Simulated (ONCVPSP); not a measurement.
# Osmium: generating and testing an ONCV potential

Task: generate the file, and judge it by its errors in other configurations, its logarithmic derivatives, its ghosts and its cutoff.

Method: ONCVPSP 4.0.1, PBEsol, scalar-relativistic.

## (1) Starting point

Typed settings, in words:

| Item | Value |
| --- | --- |
| element | osmium (Os, Z = 76) |
| type | optimised norm-conserving Vanderbilt (ONCV) |
| frozen core | [Kr] 4d10 |
| valence charge | 30 |
| reference configuration | 4f14 5s2 5p6 5d6 6s2 |
| partial waves | 5s+6s: rc 1.90 bohr, ncon 4, nbas 9, qcut 7.3 1/bohr, 2 projectors; 5p: rc 1.30 bohr, ncon 4, nbas 7, qcut 6.4 1/bohr, 2 projectors, debl 0.5 Ha; 5d: rc 2.40 bohr, ncon 3, nbas 8, qcut 6.9 1/bohr, 1 projector; 4f: rc 0.90 bohr, ncon 3, nbas 8, qcut 20.2 1/bohr, 3 projectors, debl 3.4 Ha |
| local potential | polynomial inside 0.85 bohr (lpopt 5, dvloc0 4 Ha) |
| core correction | Teter function, fcfact 4, rcfact 1.7 |

The nodes and maxima of the atom's own shells, from an earlier all-electron run, set the scale for the radii.

All-electron outer shells of the reference configuration (PBEsol, scalar-relativistic, ld1.x):

```
shell  level (eV)  outermost node (bohr)  outermost maximum (bohr)
   4d     -272.70                   0.21                      0.44
   5s      -91.60                   0.51                      0.91
   4f      -52.02                      –                      0.40
   5p      -50.86                   0.55                      1.03
   5d       -6.29                   0.60                      1.36
   6s       -6.19                   1.20                      2.48
   6p       -1.23                   1.44                      3.51
```

## (2) Generation

Contents of Os.dat:

```
# ATOM AND REFERENCE CONFIGURATION
# atsym  z   nc   nv     iexc    psfile
  Os 76.00    9    5  -116133      upf
#
#   n    l    f
    1    0    2.00
    2    0    2.00
    2    1    6.00
    3    0    2.00
    3    1    6.00
    3    2   10.00
    4    0    2.00
    4    1    6.00
    4    2   10.00
    4    3   14.00
    5    0    2.00
    5    1    6.00
    5    2    6.00
    6    0    2.00
#
# PSEUDOPOTENTIAL AND OPTIMIZATION
# lmax
    3
#
#   l,   rc,      ep,       ncon, nbas, qcut
    0    1.90    0.00    4    9    7.30
    1    1.30    0.00    4    7    6.40
    2    2.40    0.00    3    8    6.90
    3    0.90    0.00    3    8   20.20
#
# LOCAL POTENTIAL
# lloc, lpopt,  rc(5),   dvloc0
    4    5    0.85    4.00
#
# VANDERBILT-KLEINMAN-BYLANDER PROJECTORs
# l, nproj, debl
    0    2    4.00
    1    2    0.50
    2    1    3.40
    3    3    3.40
#
# MODEL CORE CHARGE
# icmod, fcfact, rcfact
    3    4.00    1.70
#
# LOG DERIVATIVE ANALYSIS
# epsh1, epsh2, depsh
   -5.00    5.00    0.04
#
# OUTPUT GRID
# rlmax, drl
    6.00    0.01
#
# TEST CONFIGURATIONS
# ncnf
    4
# nvcnf
#   n    l    f
    5
    4    3   14.00
    5    0    2.00
    5    1    6.00
    5    2    6.00
    6    0    1.00
#
    5
    4    3   14.00
    5    0    2.00
    5    1    6.00
    5    2    6.00
    6    0    0.00
#
    5
    4    3   14.00
    5    0    2.00
    5    1    6.00
    5    2    5.00
    6    0    0.00
#
    5
    4    3   14.00
    5    0    2.00
    5    1    6.00
    5    2    5.00
    6    0    2.00
#
```

Run with:

```console
$ oncvpsp.x < Os.dat > Os.out
```

Output in Os.out (without the consistency checks and plot data):

```text
ONCVPSP  (Optimized Norm-Conservinng Vanderbilt PSeudopotential)
scalar-relativistic version 4.0.1

#   n    l    f        energy (Ha)
    1    0    2.00    -2.7140882E+03
    2    0    2.00    -4.7269285E+02
    2    1    6.00    -4.1160494E+02
    3    0    2.00    -1.0999479E+02
    3    1    6.00    -9.2062085E+01
    3    2   10.00    -7.2032676E+01
    4    0    2.00    -2.3200449E+01
    4    1    6.00    -1.7319025E+01
    4    2   10.00    -1.0021511E+01
    4    3   14.00    -1.9117655E+00
    5    0    2.00    -3.3661930E+00
    5    1    6.00    -1.8691325E+00
    5    2    6.00    -2.3100170E-01
    6    0    2.00    -2.2739592E-01

Reference configufation results
  iterations    27
  all-electron total energy (Ha)   -1.72489087D+04

Begin loop to  construct optimized pseudo wave functions
and semi-local pseudopoentials for all angular momenta

Calculating optimized projector #   1

 for l=   0

    Fraction of norm inside rc  0.986683
    Optimizing pswf for qcut=   7.29 a_B^-1,  ecut=  26.58 Ha
    Residual kinetic energy error=  1.74D-07 Ha

    Energy error per electron        Cutoff
         Ha          eV             Ha
         0.01000     0.27211       10.32
         0.00100     0.02721       16.01
         0.00010     0.00272       19.74
         0.00001     0.00027       22.47

Calculating optimized projector #   2

 for l=   0

    Fraction of norm inside rc  0.131352
    Optimizing pswf for qcut=   7.29 a_B^-1,  ecut=  26.58 Ha
    Residual kinetic energy error=  7.94D-07 Ha

    Energy error per electron        Cutoff
         Ha          eV             Ha
         0.01000     0.27211        5.91
         0.00100     0.02721       15.91
         0.00010     0.00272       20.30
         0.00001     0.00027       23.41

WARNING wellstate: negative energy specified for n= 6 l=  1
WARNING scattering state with energy  0.25000000
WARNING will be used for the first projector

   Wellstate for l =  1  n =  6
     eigenvalue =   0.2500
     asymptotic potential =   0.7500
     half-point radius =  3.5571

Calculating optimized projector #   1

 for l=   1

    Fraction of norm inside rc  0.672642
    Optimizing pswf for qcut=   6.39 a_B^-1,  ecut=  20.42 Ha
    Residual kinetic energy error=  8.55D-03 Ha

    Energy error per electron        Cutoff
         Ha          eV             Ha
         0.01000     0.27211       19.48
         0.00100     0.02721       72.69
         0.00010     0.00272       89.02
         0.00001     0.00027      122.62

Calculating optimized projector #   2

 for l=   1

    Fraction of norm inside rc  0.067873
    Optimizing pswf for qcut=   6.39 a_B^-1,  ecut=  20.42 Ha
    Residual kinetic energy error=  2.37D-03 Ha

    Energy error per electron        Cutoff
         Ha          eV             Ha
         0.01000     0.27211        9.19
         0.00100     0.02721       24.09
         0.00010     0.00272       63.55
         0.00001     0.00027       97.83

Calculating optimized projector #   1

 for l=   2

    Fraction of norm inside rc  0.804732
    Optimizing pswf for qcut=   6.91 a_B^-1,  ecut=  23.86 Ha
    Residual kinetic energy error=  2.37D-08 Ha

    Energy error per electron        Cutoff
         Ha          eV             Ha
         0.01000     0.27211       11.50
         0.00100     0.02721       14.77
         0.00010     0.00272       17.44
         0.00001     0.00027       19.53

   Wellstate for l =  3  n =  5
     eigenvalue =   1.4882
     asymptotic potential =   1.9882
     half-point radius =  2.5729

   Wellstate for l =  3  n =  6
     eigenvalue =   4.8882
     asymptotic potential =   5.3882
     half-point radius =  2.1734

Calculating optimized projector #   1

 for l=   3

    Fraction of norm inside rc  0.896200
    Optimizing pswf for qcut=  20.19 a_B^-1,  ecut= 203.89 Ha
    Residual kinetic energy error=  2.88D-06 Ha

    Energy error per electron        Cutoff
         Ha          eV             Ha
         0.01000     0.27211      150.55
         0.00100     0.02721      169.23
         0.00010     0.00272      183.80
         0.00001     0.00027      195.92

Calculating optimized projector #   2

 for l=   3

    Fraction of norm inside rc  0.035436
    Optimizing pswf for qcut=  20.19 a_B^-1,  ecut= 203.89 Ha
    Residual kinetic energy error=  9.51D-07 Ha

    Energy error per electron        Cutoff
         Ha          eV             Ha
         0.01000     0.27211      131.56
         0.00100     0.02721      156.64
         0.00010     0.00272      175.37
         0.00001     0.00027      190.68

Calculating optimized projector #   3

 for l=   3

    Fraction of norm inside rc  0.058877
    Optimizing pswf for qcut=  20.19 a_B^-1,  ecut= 203.89 Ha
    Residual kinetic energy error=  5.84D-06 Ha

    Energy error per electron        Cutoff
         Ha          eV             Ha
         0.01000     0.27211      145.37
         0.00100     0.02721      168.86
         0.00010     0.00272      186.52
         0.00001     0.00027      200.83

Construct Vanderbilt / Kleinmman-Bylander projectors

B matrix Hermiticity error, ll=   0
   1   2    4.8002E-04

  Orthonormal projector coefficients  1.9070E+01  2.1055E+00

B matrix Hermiticity error, ll=   1
   1   2    3.3736E-04

  Orthonormal projector coefficients  1.7917E+01  3.8201E+00

B matrix Hermiticity error, ll=   3
   1   2    9.8365E-04
   1   3   -2.1320E-03
   2   3    3.0303E-04

  Orthonormal projector coefficients -4.7160E+01 -2.2348E+01 -4.2090E+00

Model core correction analysis
  based on d2Exc/dn_idn_j

d2excae - all-electron derivatives

   -2.719797D-02   -1.135665D-02   -7.937699D-03   -2.954836D-03
   -8.680007D-04
   -1.135652D-02   -2.844130D-02   -2.478519D-02   -1.182404D-02
   -1.697270D-03
   -7.937628D-03   -2.478524D-02   -2.455529D-02   -1.508148D-02
   -2.602285D-03
   -2.954826D-03   -1.182412D-02   -1.508152D-02   -1.744185D-02
   -1.121061D-02
   -8.680006D-04   -1.697265D-03   -2.602180D-03   -1.120894D-02
   -2.366008D-02

d2excps - pseudofunction derivatives with no core correction

   -5.028304D-02   -2.241023D-02   -1.103831D-02   -3.115010D-03
   -1.711188D-03
   -2.241037D-02   -2.623376D-02   -2.286794D-02   -1.098430D-02
   -1.711123D-03
   -1.103830D-02   -2.286780D-02   -2.550299D-02   -1.554905D-02
   -2.489984D-03
   -3.115012D-03   -1.098431D-02   -1.554909D-02   -1.792677D-02
   -1.122674D-02
   -1.711209D-03   -1.710924D-03   -2.489875D-03   -1.122507D-02
   -2.365764D-02

rms 2nd derivative error    5.703414E-03

rmatch, rhocmatch    0.5579  108.5817

Teter function model core charge with specified parameters

d2excps - pseudofunction derivatives with core correction

   -2.810171D-02   -1.289556D-02   -7.116036D-03   -2.288572D-03
   -9.516610D-04
   -1.289555D-02   -1.783471D-02   -1.804193D-02   -9.733062D-03
   -1.155573D-03
   -7.115990D-03   -1.804180D-02   -2.186439D-02   -1.458053D-02
   -2.218730D-03
   -2.288558D-03   -9.733020D-03   -1.458053D-02   -1.772011D-02
   -1.116117D-02
   -9.516605D-04   -1.155548D-03   -2.218619D-03   -1.115951D-02
   -2.361694D-02

rms 2nd derivative error    3.024593E-03

Pseudoatom total energy -440.906890

Diagnostic tests using Vanderbilt-Kleinman-Bylander pseudopotentials
  1 or more projectors used as specified by nproj input data

   l    rcore       rmatch      e in        delta e   norm test  slope test

   0   1.9015681   1.9593038  -3.3661930  -0.0000392   0.9992687   0.9992356
   0   1.9015681   1.9593038  -0.2273959   0.0000018   1.0000261   1.0000172

   1   1.3044850   1.3440920  -1.8691325  -0.0000246   1.0001829   1.0002141
   1   1.3044850   1.3440920   0.2500000  -0.0000011   1.0004895   1.0004895

   2   2.4012265   2.4741330  -0.2310017  -0.0000032   0.9999973   0.9999973

   3   0.9002524   0.9275860  -1.9117655  -0.0000680   1.0006052   1.0006276
   3   0.9002524   0.9275860   1.4882345   0.0000835   1.0009679   1.0009679
   3   0.9002524   0.9275860   4.8882345   0.0004253   1.0009038   1.0009038

 Testing for bound ghosts
   n   l    E NL Schr. Eq   E Basis Diag.   E Cutoff

   1   0       -3.366232       -3.366223     97.40
       0                       -3.214975     97.40  WARNING - GHOST(-)
   2   0       -0.227394       -0.209688     97.40

   2   1       -1.869157       -1.868895    130.67

   3   2       -0.231005       -0.230753     44.87

   4   3       -1.911834       -1.911326    610.07

 Testing for highly-localized positive-energy ghosts
       l    <radius>/rc     E Basis Diag.   E Cutoff

       1        0.822905        9.754846    130.67  WARNING - GHOST(+)

Test configuration 0

   n   l     f        eae           eps        diff
   1   0  2.0000-2714.08824942
   2   0  2.0000 -472.69284873
   2   1  6.0000 -411.60494081
   3   0  2.0000 -109.99478727
   3   1  6.0000  -92.06208507
   3   2 10.0000  -72.03267607
   4   0  2.0000  -23.20044931
   4   1  6.0000  -17.31902489
   4   2 10.0000  -10.02151131
   4   3 14.0000   -1.91176550   -1.91183355   -6.80D-05
   5   0  2.0000   -3.36619298   -3.36623215   -3.92D-05
   5   1  6.0000   -1.86913249   -1.86915707   -2.46D-05
   5   2  6.0000   -0.23100170   -0.23100485   -3.15D-06
   6   0  2.0000   -0.22739592   -0.22739416    1.77D-06

    Total energies and differences
      AE_ref= -1.72489087D+04  AE_tst= -1.72489087D+04  dif=  0.00D+00
      PS_ref= -4.40906890D+02  PS_tst= -4.40906890D+02  dif=  4.28D-10
      PSP excitation error= -4.28D-10

Test configuration 1

   n   l     f        eae           eps        diff
   1   0  2.0000-2714.38579469
   2   0  2.0000 -472.98815390
   2   1  6.0000 -411.90030764
   3   0  2.0000 -110.29047731
   3   1  6.0000  -92.35777797
   3   2 10.0000  -72.32819008
   4   0  2.0000  -23.49634127
   4   1  6.0000  -17.61488609
   4   2 10.0000  -10.31726651
   4   3 14.0000   -2.20752233   -2.21026315   -2.74D-03
   5   0  2.0000   -3.66254176   -3.66372283   -1.18D-03
   5   1  6.0000   -2.16648932   -2.16686312   -3.74D-04
   5   2  6.0000   -0.52123334   -0.52129468   -6.13D-05
   6   0  1.0000   -0.48468018   -0.48473362   -5.34D-05

    Total energies and differences
      AE_ref= -1.72489087D+04  AE_tst= -1.72485550D+04  dif=  3.54D-01
      PS_ref= -4.40906890D+02  PS_tst= -4.40553057D+02  dif=  3.54D-01
      PSP excitation error= -1.45D-04

Test configuration 2

   n   l     f        eae           eps        diff
   1   0  2.0000-2714.72317134
   2   0  2.0000 -473.32248145
   2   1  6.0000 -412.23472805
   3   0  2.0000 -110.62501229
   3   1  6.0000  -92.69231756
   3   2 10.0000  -72.66253363
   4   0  2.0000  -23.83101156
   4   1  6.0000  -17.94950705
   4   2 10.0000  -10.65173201
   4   3 14.0000   -2.54186363   -2.54817181   -6.31D-03
   5   0  2.0000   -3.99678512   -3.99963552   -2.85D-03
   5   1  6.0000   -2.50101650   -2.50195182   -9.35D-04
   5   2  6.0000   -0.84361046   -0.84381438   -2.04D-04

    Total energies and differences
      AE_ref= -1.72489087D+04  AE_tst= -1.72479324D+04  dif=  9.76D-01
      PS_ref= -4.40906890D+02  PS_tst= -4.39930168D+02  dif=  9.77D-01
      PSP excitation error= -4.85D-04

Test configuration 3

   n   l     f        eae           eps        diff
   1   0  2.0000-2715.23058868
   2   0  2.0000 -473.83172286
   2   1  6.0000 -412.74397729
   3   0  2.0000 -111.13164275
   3   1  6.0000  -93.19895102
   3   2 10.0000  -73.16965769
   4   0  2.0000  -24.33659549
   4   1  6.0000  -18.45507724
   4   2 10.0000  -11.15731615
   4   3 14.0000   -3.04646277   -3.04969620   -3.23D-03
   5   0  2.0000   -4.49373108   -4.49573328   -2.00D-03
   5   1  6.0000   -2.98813668   -2.98860293   -4.66D-04
   5   2  5.0000   -1.28683189   -1.28652137    3.11D-04

    Total energies and differences
      AE_ref= -1.72489087D+04  AE_tst= -1.72468712D+04  dif=  2.04D+00
      PS_ref= -4.40906890D+02  PS_tst= -4.38868694D+02  dif=  2.04D+00
      PSP excitation error= -6.77D-04

Test configuration 4

   n   l     f        eae           eps        diff
   1   0  2.0000-2714.49871825
   2   0  2.0000 -473.10602520
   2   1  6.0000 -412.01805772
   3   0  2.0000 -110.40650178
   3   1  6.0000  -92.47379786
   3   2 10.0000  -72.44475685
   4   0  2.0000  -23.61165526
   4   1  6.0000  -17.73026657
   4   2 10.0000  -10.43286342
   4   3 14.0000   -2.32264451   -2.31927160    3.37D-03
   5   0  2.0000   -3.77282271   -3.77153780    1.28D-03
   5   1  6.0000   -2.26923064   -2.26873771    4.93D-04
   5   2  5.0000   -0.59683720   -0.59653451    3.03D-04
   6   0  2.0000   -0.52313699   -0.52313004    6.96D-06

    Total energies and differences
      AE_ref= -1.72489087D+04  AE_tst= -1.72485001D+04  dif=  4.09D-01
      PS_ref= -4.40906890D+02  PS_tst= -4.40498417D+02  dif=  4.08D-01
      PSP excitation error=  1.09D-04
```

Run time: 8.3 s. Hardware: 1 thread of Intel Xeon 6975P-C, shared host.

The projector energies used in the p channel were -1.869, 0.250 Ha; the program set a typed value aside.

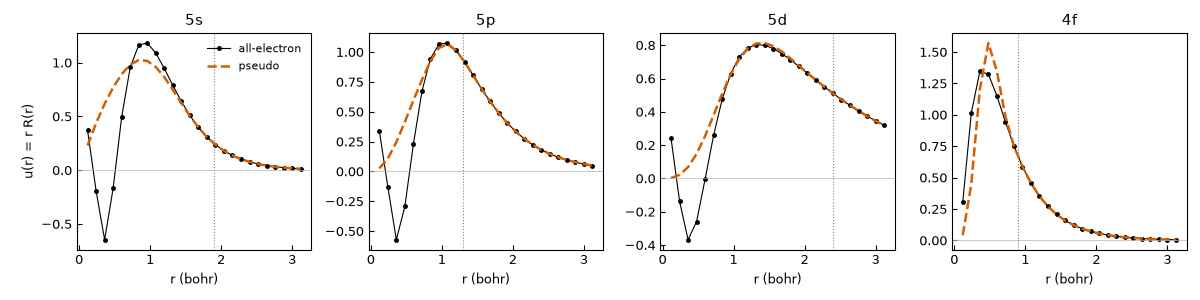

Bound waves of the atom and their pseudo partners (5s, 5p, 5d, 4f), with the matching radii dotted. The curves join 26 sampled radii, too few to resolve the innermost nodes.

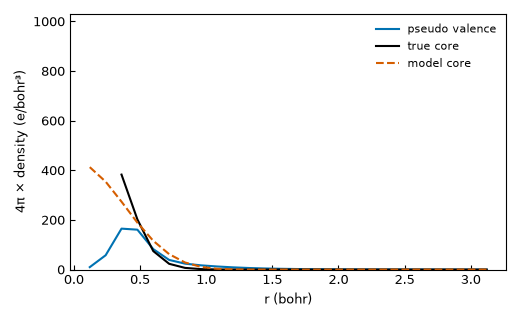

Valence density, true core and model core. The true core is left out near the nucleus, where the program caps it.

## (3) Transferability, from the output's test configurations

Energies count from the reference configuration 4f14 5s2 5p6 5d6 6s2; the error is all-electron less pseudo.

| valence configuration | charge | ΔE all-electron (eV) | error AE − PS (meV) |
| --- | --- | --- | --- |
| 4f14 5s2 5p6 5d6 6s1 | +1 | 9.624 | -3.9 |
| 4f14 5s2 5p6 5d6 6s0 | +2 | 26.565 | -13 |
| 4f14 5s2 5p6 5d5 6s0 | +3 | 55.444 | -18 |
| 4f14 5s2 5p6 5d5 6s2 | +1 | 11.118 | +3.0 |

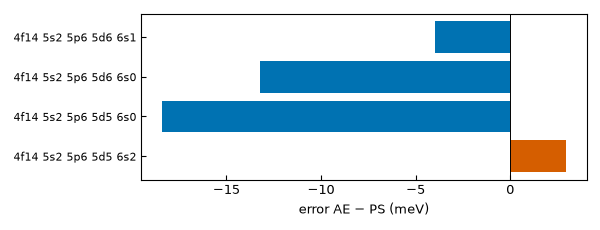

Error of the potential in each test configuration.

## (4) Does it scatter like the atom?

Taken from the files of the generation run. The phase is arctan(r·R′/R) of the radial function R, unwrapped, with energies in Ha. A pole is an energy at which the radial function vanishes at the test radius. The pseudo phase is shifted by a multiple of π to meet the all-electron one at the reference energy. Levels narrower than the energy grid can be missing from the poles. The last column is the largest difference on the grid between −0.5 and +0.5 Ha.

| channel | radius (bohr) | reference (Ha) | poles AE | poles PS | window around the reference with phases within 0.05 rad (Ha) | largest difference near zero (rad) |
| --- | --- | --- | --- | --- | --- | --- |
| s | 1.92 | -0.23 | -3.24, 3.76 | -3.24, -3.20, 3.74 | above -3.2 | 0.000 |
| p | 1.32 | -1.87 | 0.96 | 0.96 | the whole range | 0.000 |
| d | 2.43 | -0.23 | 0.10, 3.92 | 0.10, 3.86 | the whole range | 0.001 |
| f | 0.91 | -1.91 | -0.60 | -0.60 | the whole range | 0.000 |

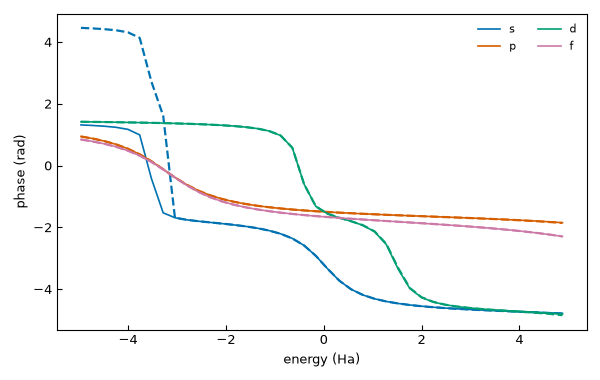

All-electron (solid) and pseudo (dashed) phases against energy.

## (5) Plane-wave cutoff and ghosts

From the same output: the cutoffs (Ha) at which the residual kinetic energy of the hardest occupied pseudo-wave falls to 1 and 0.1 mHa per electron are 169 Ha and 184 Ha.

The program's own ghost test: GHOST(-) flagged for s at -87.5 eV; GHOST(+) flagged for p at 265.4 eV.

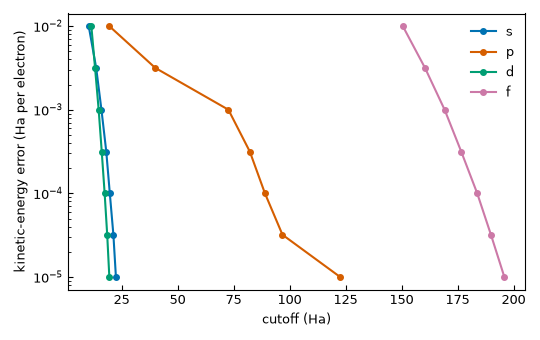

Convergence profile of the first projector's wave in each channel.

## (6) Results

| quantity | value |
| --- | --- |
| cutoffs for 1 and 0.1 mHa per electron, occupied waves | 169 Ha and 184 Ha |
| bound ghosts | s at -87.48 eV |
| GHOST(+) flags | p at 265 eV |
| largest test error (AE − PS) | -18 meV, for 4f14 5s2 5p6 5d5 6s0 |
| largest phase difference near zero energy, channels read | 0.001 rad |
| rms error of d²Exc/dn², without and with the model core | 5.70 and 3.02 mHa |
| projector energies reset by the program | p: -1.869, 0.250 Ha |

What this shows: A bound ghost (s) makes it unfit for use: electrons can fall into a state that the atom doesn't have. The worst unpolarised test, 4f14 5s2 5p6 5d5 6s0, is off by 18 meV on 55.4 eV; by total energies transferability rates as good. Atomic tests can pass in spite of a ghost, since they solve only for the levels asked. By its cutoff, 169 Ha for the looser tolerance, it is very hard. At the looser tolerance the 4f wave is the slowest; 5p needs 73 Ha. Near zero energy the phases of the channels with partial waves agree within 0.001 rad. The program also flags highly localised states, GHOST(+) (p).
